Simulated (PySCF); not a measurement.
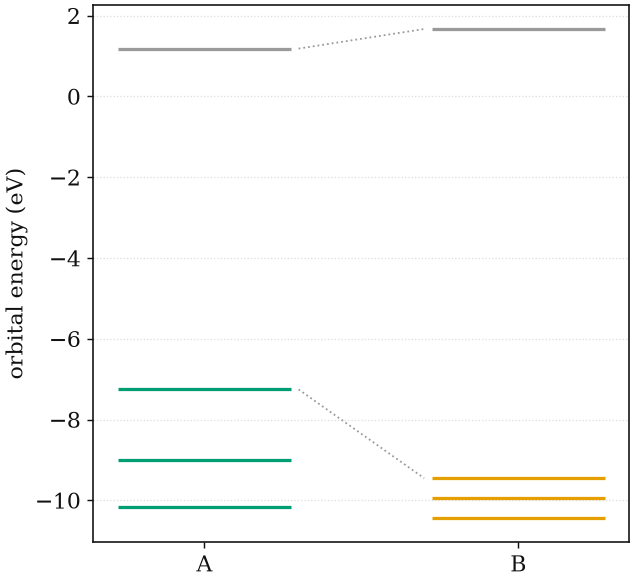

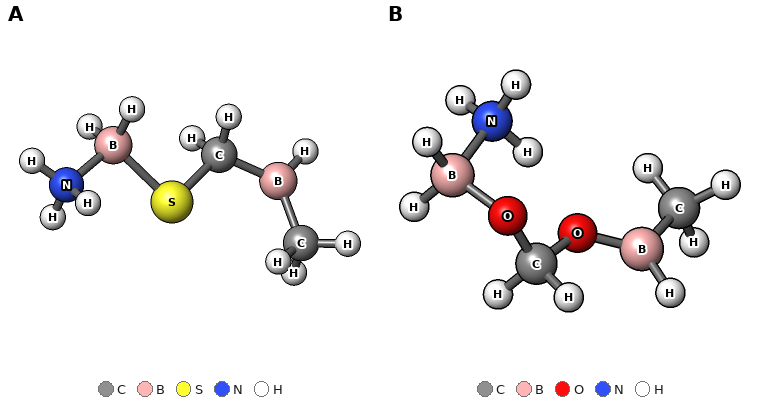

Related molecules: A is C₂H₁₁B₂NS, SMILES CBCS[BH2-][NH3+]; B is C₂H₁₁B₂NO₂, SMILES CBOCO[BH2-][NH3+]. Frontier orbital energies, ωB97X-D/def2-SVPD in PySCF 2.14.0, at a GFN2-xTB geometry (no frequency check); drawn are at most three filled levels and, in grey, the LUMO with any level within 0.03 eV of it; dotted lines join the HOMOs and the LUMOs.

What does the change do to the frontier levels?

Answer. From A to B the HOMO falls by 2.20 eV and the LUMO rises by 0.48 eV, so the separation goes from 8.44 to 11.12 eV.

Limits of at least one run: empty levels above zero depend strongly on the basis; one conformer of a flexible molecule; the tight-binding geometry is rougher than a DFT one and adds to the error.

Run times: of two timed runs behind this (TDDFT wB97X-D/def2-SVPD; inputs of 17 to 18 atoms), the shorter took 29 s of wall time and the longer 38 s, on one thread of Intel Xeon 6975P-C. The hosts were shared, so the times are rough.
